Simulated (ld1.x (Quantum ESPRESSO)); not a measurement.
# Antimony: generating and testing a TM potential

Do these settings give a usable potential? It is generated, then checked for transferability, scattering, ghosts and hardness.

The numbers are computed with ld1.x (Quantum ESPRESSO) 7.5 (LDA (PW92), scalar-relativistic, spin-unpolarised reference atom).

## (1) Starting point

The settings as typed:

| Property | Result |
| --- | --- |
| element | antimony (Sb, Z = 51) |
| type | norm-conserving Troullier–Martins (Kleinman–Bylander form) |
| frozen core | [Kr] 4d10 |
| valence charge | 5 |
| reference configuration | 5s2 5p3 |
| partial waves | 5s (bound): rc 1.70 bohr; 5p (bound): rc 1.70 bohr |
| local potential | all-electron potential smoothed inside 1.55 bohr (lloc = -1) |
| core correction | Bessel-smoothed model core, default radius (core density twice the valence density) |

An earlier all-electron run gives the scale for the radii.

All-electron outer shells of the reference configuration (LDA (PW92), scalar-relativistic, ld1.x):

```tsv
shell	level (eV)	outermost node (bohr)	outermost maximum (bohr)
4p	-101.61	0.39	0.76
4d	-33.56	0.38	0.84
5s	-13.09	0.95	1.88
5p	-4.99	1.04	2.32
```

## (2) Generation

Sb.in

```
 &input
   title='Sb', zed=51., rel=1, dft='PW', iswitch=3,
   config='[Kr] 4d10 5s2 5p3',
   nld=2, rlderiv=1.85, eminld=-3.0, emaxld=5.0, deld=0.02
 /
 &inputp
   pseudotype=2, tm=.true., lloc=-1, rcloc=1.55,
   nlcc=.true., new_core_ps=.true.,
   file_pseudopw='Sb.UPF', file_wfcaegen='ae.wfc', file_wfcncgen='nc.wfc', file_beta='beta', file_chi='chi'
 /
2
5S  1  0   2.00   0.00  1.70  1.70  0.0
5P  2  1   3.00   0.00  1.70  1.70  0.0
 &test
   configts(1)='5s2 5p3'
 /
```

Run with:

```console
$ ld1.x < Sb.in > Sb.out
```

Output in Sb.out (without the banner and most projector matrices):

```text
     Program LD1 v.7.5
     --------------------------- All-electron run ----------------------------

     Sb
     scalar relativistic calculation

     atomic number is 51.00
     dft =PW   lsd =0 sic =0 latt =0  beta=0.20 tr2=1.0E-14
     Exchange-correlation= PW
                           (   1   4   0   0   0   0   0)
     mesh =1243 r(mesh) =  98.80758 a.u. xmin = -7.00 dx = 0.01250
     1 Ry =  13.60569312 eV, c = 137.03599908

     n l     nl                  e(Ry)          e(Ha)          e(eV)
     1 0     1S 1( 2.00)     -2224.8633     -1112.4317    -30270.8078
     2 0     2S 1( 2.00)      -338.6274      -169.3137     -4607.2603
     2 1     2P 1( 6.00)      -304.1820      -152.0910     -4138.6070
     3 0     3S 1( 2.00)       -66.3499       -33.1749      -902.7364
     3 1     3P 1( 6.00)       -55.1207       -27.5603      -749.9548
     4 0     4S 1( 2.00)       -10.9142        -5.4571      -148.4955
     4 1     4P 1( 6.00)        -7.4679        -3.7340      -101.6061
     3 2     3D 1(10.00)       -37.9340       -18.9670      -516.1182
     4 2     4D 1(10.00)        -2.4665        -1.2332       -33.5583
     5 0     5S 1( 2.00)        -0.9618        -0.4809       -13.0853
     5 1     5P 1( 3.00)        -0.3670        -0.1835        -4.9927

     final scf error:  8.4E-15 reached in  36 iterations

     Etot =  -12951.934647 Ry,   -6475.967323 Ha, -176220.048155 eV

     Ekin =   13543.010712 Ry,    6771.505356 Ha,  184262.047709 eV
     Encl =  -31335.942556 Ry,  -15667.971278 Ha, -426347.218133 eV
     Eh   =    5170.143085 Ry,    2585.071543 Ha,   70343.380223 eV
     Exc  =    -329.145889 Ry,    -164.572944 Ha,   -4478.257954 eV

     normalization and overlap integrals

     s(1S/1S) =  1.000000  <r> =   0.0284  <r2> =    0.0011  r(max) =   0.0184
     s(2S/2S) =  1.000000  <r> =   0.1227  <r2> =    0.0178  r(max) =   0.1034
     s(2P/2P) =  1.000000  <r> =   0.1072  <r2> =    0.0140  r(max) =   0.0826
     s(3S/3S) =  1.000000  <r> =   0.3311  <r2> =    0.1253  r(max) =   0.2991
     s(3P/3P) =  1.000000  <r> =   0.3292  <r2> =    0.1257  r(max) =   0.2954
     s(4S/4S) =  1.000000  <r> =   0.7907  <r2> =    0.7076  r(max) =   0.7266
     s(4P/4P) =  1.000000  <r> =   0.8524  <r2> =    0.8303  r(max) =   0.7639
     s(3D/3D) =  1.000000  <r> =   0.3057  <r2> =    0.1108  r(max) =   0.2449
     s(4D/4D) =  1.000000  <r> =   1.0318  <r2> =    1.2596  r(max) =   0.8442
     s(5S/5S) =  1.000000  <r> =   2.2153  <r2> =    5.5935  r(max) =   1.8789
     s(5P/5P) =  1.000000  <r> =   2.9039  <r2> =    9.8264  r(max) =   2.3237

     ------------------------ End of All-electron run ------------------------

     --------------------- Generating NC pseudopotential ---------------------

      Generating local potential from pseudized AE potential:
      Matching radius rcloc =   1.5500

      Local pseudo, rcloc= 1.558 Estimated cut-off energy=    10.29 Ry

      Computing core charge for nlcc:

       r > 1.62 : true rho core
      Core charge pseudized with two Bessel functions
      Integrated core pseudo-charge :  14.41

      Wfc   5S  rcut= 1.679  Using Troullier-Martins method

      Wfc   5P  rcut= 1.679  Using Troullier-Martins method

     ------------------- End of pseudopotential generation -------------------

     [... the all-electron block is printed once more ...]


     Computing logarithmic derivative in   1.84401
     Computing logarithmic derivative in   1.84401
     Computing the partial wave expansion
     R is outside the sphere for l=    0 j= 0.00
     R is outside the sphere for l=    1 j= 0.00

     ---------------------- Testing the pseudopotential ----------------------

     Sb
     scalar relativistic calculation

     atomic number is 51.00   valence charge is  5.00
     dft =PW   lsd =0 sic =0 latt =0  beta=0.20 tr2=1.0E-14
     mesh =1243 r(mesh) =  98.80758 xmin = -7.00 dx = 0.01250

     n l     nl             e AE (Ry)        e PS (Ry)    De AE-PS (Ry)
     1 0     5S   1( 2.00)       -0.96175       -0.96176        0.00000
     2 1     5P   1( 3.00)       -0.36695       -0.36695       -0.00001

     eps = 5.6E-17  iter =  4

     Etot =  -12951.934647 Ry,   -6475.967323 Ha, -176220.048155 eV
     Etotps =   -35.381053 Ry,     -17.690527 Ha,    -481.383752 eV

     Ekin =       3.402802 Ry,       1.701401 Ha,      46.297482 eV
     Encl =     -22.969112 Ry,     -11.484556 Ha,    -312.510689 eV
     Ehrt =       8.609769 Ry,       4.304884 Ha,     117.141871 eV
     Ecxc =     -27.768386 Ry,     -13.884193 Ha,    -377.808135 eV
     (Ecc =     -24.244155 Ry,     -12.122077 Ha,    -329.858533 eV)
     Epseu=       3.343874 Ry,       1.671937 Ha,      45.495720 eV

     ---------------------- End of pseudopotential test ----------------------
```

It took 1.8 s on 1 thread of Neoverse-V1, shared host. (Generation and the later configuration tests together.)

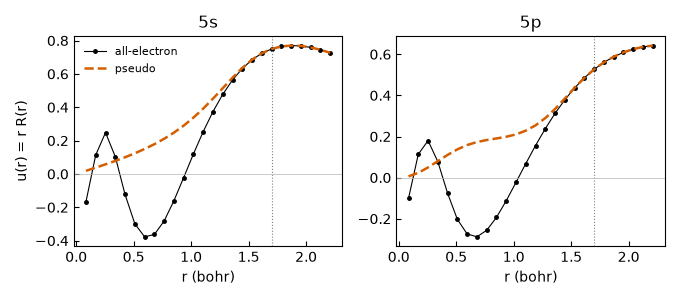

Bound waves of the atom and their pseudo partners (5s, 5p), with the matching radii dotted. The curves join 26 sampled radii, too few to resolve the innermost nodes.

## (3) Testing the new file in other configurations

Sb.test.in

```
 &input
   title='Sb', zed=51., rel=1, dft='PW', iswitch=2,
   config='[Kr] 4d10 5s2 5p3'
 /
 &test
   file_pseudo='Sb.UPF', nconf=10,
   configts(1)='5s2 5p3',
   configts(2)='5s2 5p2',
   configts(3)='5s2 5p1',
   configts(4)='5s2 5p0',
   configts(5)='5s1 5p4',
   configts(6)='5s1 5p0',
   configts(7)='5s1 5p3',
   configts(8)='5s0 5p5',
   configts(9)='5s2 5p3', lsdts(9)=1,
   configts(10)='5s2 5p2', lsdts(10)=1
 /
```

Run with:

```console
$ ld1.x < Sb.test.in > Sb.test.out
```

Sb.test.out, the pseudopotential blocks:

```text
     ---------------------- Testing the pseudopotential ----------------------

     Sb
     scalar relativistic calculation

     atomic number is 51.00   valence charge is  5.00
     dft =PW   lsd =0 sic =0 latt =0  beta=0.20 tr2=1.0E-14
     mesh =1243 r(mesh) =  98.80758 xmin = -7.00 dx = 0.01250

     n l     nl             e AE (Ry)        e PS (Ry)    De AE-PS (Ry)
     1 0     5S   1( 2.00)       -0.96175       -0.96176        0.00000
     2 1     5P   1( 3.00)       -0.36695       -0.36695       -0.00001

     eps = 5.8E-17  iter =  4

     Etot =  -12951.934647 Ry,   -6475.967323 Ha, -176220.048155 eV
     Etotps =   -35.381053 Ry,     -17.690527 Ha,    -481.383753 eV

     Ekin =       3.402802 Ry,       1.701401 Ha,      46.297480 eV
     Encl =     -22.969112 Ry,     -11.484556 Ha,    -312.510687 eV
     Ehrt =       8.609769 Ry,       4.304884 Ha,     117.141870 eV
     Ecxc =     -27.768386 Ry,     -13.884193 Ha,    -377.808135 eV
     (Ecc =     -24.244155 Ry,     -12.122077 Ha,    -329.858533 eV)
     Epseu=       3.343874 Ry,       1.671937 Ha,      45.495719 eV

     ---------------------- End of pseudopotential test ----------------------

     ---------------------- Testing the pseudopotential ----------------------

     Sb
     [...]
     n l     nl             e AE (Ry)        e PS (Ry)    De AE-PS (Ry)
     1 0     5S   1( 2.00)       -1.54004       -1.53920       -0.00085
     2 1     5P   1( 2.00)       -0.89873       -0.89831       -0.00043

     eps = 2.7E-15  iter =  7

     Etot =  -12951.308826 Ry,   -6475.654413 Ha, -176211.533425 eV
     Etotps =   -34.755370 Ry,     -17.377685 Ha,    -472.870900 eV
     dEtot_ae =       0.625821 Ry
     dEtot_ps =       0.625683 Ry,   Delta E=       0.000138 Ry

     [...]
     ---------------------- End of pseudopotential test ----------------------

     ---------------------- Testing the pseudopotential ----------------------

     Sb
     [...]
     n l     nl             e AE (Ry)        e PS (Ry)    De AE-PS (Ry)
     1 0     5S   1( 2.00)       -2.19149       -2.19256        0.00107
     2 1     5P   1( 1.00)       -1.49989       -1.50271        0.00282

     eps = 2.1E-16  iter =  7

     Etot =  -12950.114663 Ry,   -6475.057331 Ha, -176195.286008 eV
     Etotps =   -33.560338 Ry,     -16.780169 Ha,    -456.611657 eV
     dEtot_ae =       1.819984 Ry
     dEtot_ps =       1.820715 Ry,   Delta E=      -0.000731 Ry

     [...]
     ---------------------- End of pseudopotential test ----------------------

     ---------------------- Testing the pseudopotential ----------------------

     Sb
     [...]
     n l     nl             e AE (Ry)        e PS (Ry)    De AE-PS (Ry)
     1 0     5S   1( 2.00)       -2.89550       -2.91289        0.01739  !
     2 1     5P   1( 0.00)       -2.15025       -2.17674        0.02650  !

     eps = 5.2E-15  iter =  5

     Etot =  -12948.293384 Ry,   -6474.146692 Ha, -176170.506251 eV
     Etotps =   -31.727441 Ry,     -15.863721 Ha,    -431.673827 eV
     dEtot_ae =       3.641263 Ry
     dEtot_ps =       3.653612 Ry,   Delta E=      -0.012349 Ry

     [...]
     ---------------------- End of pseudopotential test ----------------------

     ---------------------- Testing the pseudopotential ----------------------

     Sb
     [...]
     n l     nl             e AE (Ry)        e PS (Ry)    De AE-PS (Ry)
     1 0     5S   1( 1.00)       -1.02084       -1.02017       -0.00068
     2 1     5P   1( 4.00)       -0.40867       -0.40804       -0.00064

     eps = 5.7E-17  iter =  9

     Etot =  -12951.331077 Ry,   -6475.665538 Ha, -176211.836166 eV
     Etotps =   -34.777385 Ry,     -17.388693 Ha,    -473.170434 eV
     dEtot_ae =       0.603570 Ry
     dEtot_ps =       0.603668 Ry,   Delta E=      -0.000098 Ry

     [...]
     ---------------------- End of pseudopotential test ----------------------

     ---------------------- Testing the pseudopotential ----------------------

     Sb
     [...]
     n l     nl             e AE (Ry)        e PS (Ry)    De AE-PS (Ry)
     1 0     5S   1( 1.00)       -3.69783       -3.73643        0.03860  !
     2 1     5P   1( 0.00)       -2.89028       -2.98176        0.09148  !

     eps = 1.7E-15  iter =  4

     Etot =  -12944.999662 Ry,   -6472.499831 Ha, -176125.692882 eV
     Etotps =   -28.405893 Ry,     -14.202946 Ha,    -386.481860 eV
     dEtot_ae =       6.934985 Ry
     dEtot_ps =       6.975160 Ry,   Delta E=      -0.040176 Ry

     [...]
     ---------------------- End of pseudopotential test ----------------------

     ---------------------- Testing the pseudopotential ----------------------

     Sb
     [...]
     n l     nl             e AE (Ry)        e PS (Ry)    De AE-PS (Ry)
     1 0     5S   1( 1.00)       -1.60112       -1.59823       -0.00289
     2 1     5P   1( 3.00)       -0.94581       -0.94421       -0.00160

     eps = 5.0E-15  iter = 10

     Etot =  -12950.660499 Ry,   -6475.330249 Ha, -176202.712483 eV
     Etotps =   -34.107788 Ry,     -17.053894 Ha,    -464.060101 eV
     dEtot_ae =       1.274148 Ry
     dEtot_ps =       1.273265 Ry,   Delta E=       0.000884 Ry

     [...]
     ---------------------- End of pseudopotential test ----------------------

     ---------------------- Testing the pseudopotential ----------------------

     Sb
     [...]
     n l     nl             e AE (Ry)        e PS (Ry)    De AE-PS (Ry)
     1 0     5S   1( 0.00)       -1.07563       -1.07284       -0.00279
     2 1     5P   1( 5.00)       -0.44740       -0.44556       -0.00184

     eps = 2.4E-15  iter = 12

     Etot =  -12950.710799 Ry,   -6475.355400 Ha, -176203.396856 eV
     Etotps =   -34.157512 Ry,     -17.078756 Ha,    -464.736621 eV
     dEtot_ae =       1.223848 Ry
     dEtot_ps =       1.223542 Ry,   Delta E=       0.000306 Ry

     [...]
     ---------------------- End of pseudopotential test ----------------------

     ---------------------- Testing the pseudopotential ----------------------

     Sb
     [...]
     n l     nl             e AE (Ry)        e PS (Ry)    De AE-PS (Ry)
     1 0     5S   1( 1.00)       -0.99905       -0.99997        0.00092
     2 1     5P   1( 3.00)       -0.40573       -0.40617        0.00044
     1 0     5S   2( 1.00)       -0.88407       -0.88604        0.00197
     2 1     5P   2( 0.00)       -0.28995       -0.29122        0.00127

     eps = 7.4E-15  iter =  9

     Etot =  -12952.020027 Ry,   -6476.010014 Ha, -176221.209816 eV
     Etotps =   -35.465888 Ry,     -17.732944 Ha,    -482.537995 eV
     dEtot_ae =      -0.085381 Ry
     dEtot_ps =      -0.084835 Ry,   Delta E=      -0.000545 Ry

     [...]
     ---------------------- End of pseudopotential test ----------------------

     ---------------------- Testing the pseudopotential ----------------------

     Sb
     [...]
     n l     nl             e AE (Ry)        e PS (Ry)    De AE-PS (Ry)
     1 0     5S   1( 1.00)       -1.57594       -1.57589       -0.00005
     2 1     5P   1( 2.00)       -0.93598       -0.93573       -0.00025
     1 0     5S   2( 1.00)       -1.48515       -1.48653        0.00137
     2 1     5P   2( 0.00)       -0.84160       -0.84333        0.00173

     eps = 4.3E-16  iter =  7

     Etot =  -12951.355311 Ry,   -6475.677656 Ha, -176212.165891 eV
     Etotps =   -34.800942 Ry,     -17.400471 Ha,    -473.490935 eV
     dEtot_ae =       0.579336 Ry
     dEtot_ps =       0.580111 Ry,   Delta E=      -0.000776 Ry

     [...]
     ---------------------- End of pseudopotential test ----------------------
```

Energies count from the reference configuration 5s2 5p3; the error is all-electron less pseudo. Spin-polarised rows fill open shells by Hund's rule and count from the unpolarised reference.

| valence configuration | charge | ΔE all-electron (eV) | error AE − PS (meV) |
| --- | --- | --- | --- |
| 5s2 5p2 | +1 | 8.515 | +1.9 |
| 5s2 5p1 | +2 | 24.762 | -9.9 |
| 5s2 5p0 | +3 | 49.542 | -168 |
| 5s1 5p4 | 0 | 8.212 | -1.3 |
| 5s1 5p0 | +4 | 94.355 | -547 |
| 5s1 5p3 | +1 | 17.336 | +12 |
| 5s0 5p5 | 0 | 16.651 | +4.2 |
| 5s2 5p3 (spin-polarised) | 0 | -1.162 | -7.4 |
| 5s2 5p2 (spin-polarised) | +1 | 7.882 | -11 |

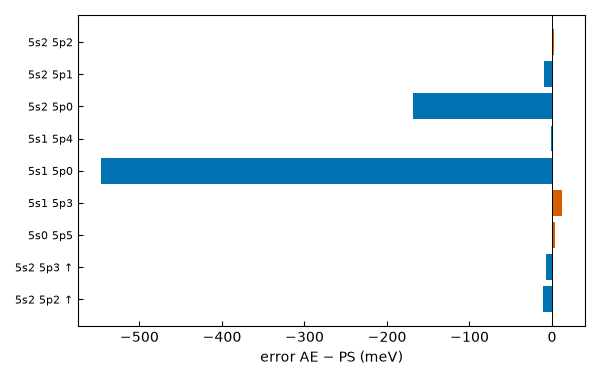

Error of the potential in each test configuration; ↑ marks spin-polarised tests.

## (4) Scattering by logarithmic derivatives

Taken from the files of the generation run. The phase is arctan(r·u′/u) with u = r·R, unwrapped, with energies in Ry. A pole is an energy at which the radial function vanishes at the test radius. The pseudo phase is shifted by a multiple of π to meet the all-electron one at the reference energy. Levels narrower than the energy grid can be missing from the poles. The last column is the largest difference on the grid between −1 and +1 Ry.

| channel | radius (bohr) | reference (Ry) | poles AE | poles PS | window around the reference with phases within 0.05 rad (Ry) | largest difference near zero (rad) |
| --- | --- | --- | --- | --- | --- | --- |
| s | 1.84 | -0.96 | 4.81 | 4.30 | the whole range | 0.004 |
| p | 1.84 | -0.37 | none | 0.76 | below 0.1 | 1.733 |

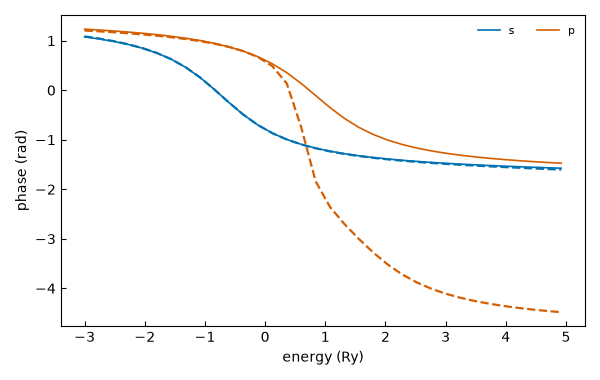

Phases by channel: all-electron solid, pseudo dashed.

## (5) Cutoff and ghost test in a Bessel basis

A separate test, outside the generator: the pseudo-atom's Hamiltonian at the reference potential is diagonalised in spherical Bessel functions j_l(qr) that vanish at 20 bohr, with q² up to the cutoff.

All-electron valence levels (Ry): 5s -0.9617, 5p -0.3669. The lowest levels of each channel (Ry) by cutoff; the last column sums, over occupied levels, occupation times the distance from the level at 400 Ry. A positive value at high cutoff is not a bound level.

```csv
cutoff (Ry),s #1,s #2,p #1,d #1,f #1,Σ f·Δε (mRy)
8,-0.9347,-0.0380,-0.3347,-0.0493,0.1109,157.1
15,-1.9510,-0.9250,-0.3519,-0.2376,0.1109,124.7
21,-3.6709,-0.9538,-0.3524,-0.3648,0.1109,65.9
35,-4.5603,-0.9620,-0.3642,-0.4442,0.1109,13.9
40,-4.6092,-0.9620,-0.3663,-0.4515,0.1109,7.6
45,-4.6192,-0.9623,-0.3674,-0.4538,0.1109,4.0
60,-4.6243,-0.9632,-0.3675,-0.4561,0.1109,1.7
80,-4.6254,-0.9633,-0.3676,-0.4562,0.1109,1.3
90,-4.6261,-0.9634,-0.3677,-0.4562,0.1109,0.8
110,-4.6263,-0.9634,-0.3678,-0.4562,0.1109,0.4
400,-4.6264,-0.9635,-0.3679,-0.4562,0.1109,0.0
```

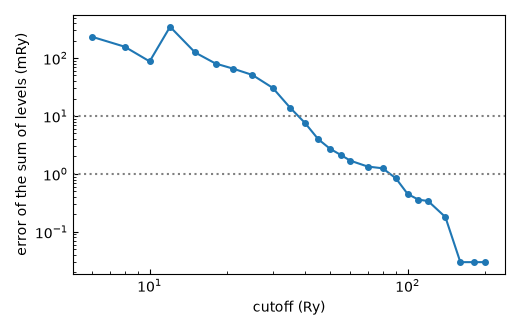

Occupation-weighted error of the valence levels against the cutoff; the dotted lines mark 10 and 1 mRy.

The sum stays within 10 mRy from 40 Ry and within 1 mRy from 90 Ry. The sum leaves out empty levels, which can need more. Ghost test: ghost states, bound below the all-electron valence or empty levels of the same l: s at -62.9 eV, d at -6.2 eV.

## (6) Outcome

| quantity | value |
| --- | --- |
| cutoffs for 10 and 1 mRy, occupied levels | 40 Ry and 90 Ry |
| bound ghosts | s at -62.95 eV, d at -6.21 eV |
| largest test error (AE − PS), unpolarised tests | -547 meV, for 5s1 5p0 |
| largest phase difference near zero energy, channels read | 1.733 rad |

In words: A bound ghost (s, d) makes it unfit for use: electrons can fall into a state that the atom doesn't have. The worst unpolarised test, 5s1 5p0, is off by 547 meV on 94.4 eV; by total energies transferability rates as poor. That test lies far up in energy; among those under 40 eV, nearer to bonding, the largest error is 12 meV. It counts as of middling hardness, with 40 Ry needed at the looser tolerance. Of the channels read, p scatters worst near zero energy, by up to 1.73 rad. The pseudo curves have a pole with no partner nearby in the atom's: p at 0.76 Ry. At positive energy that is a spurious or a displaced resonance.
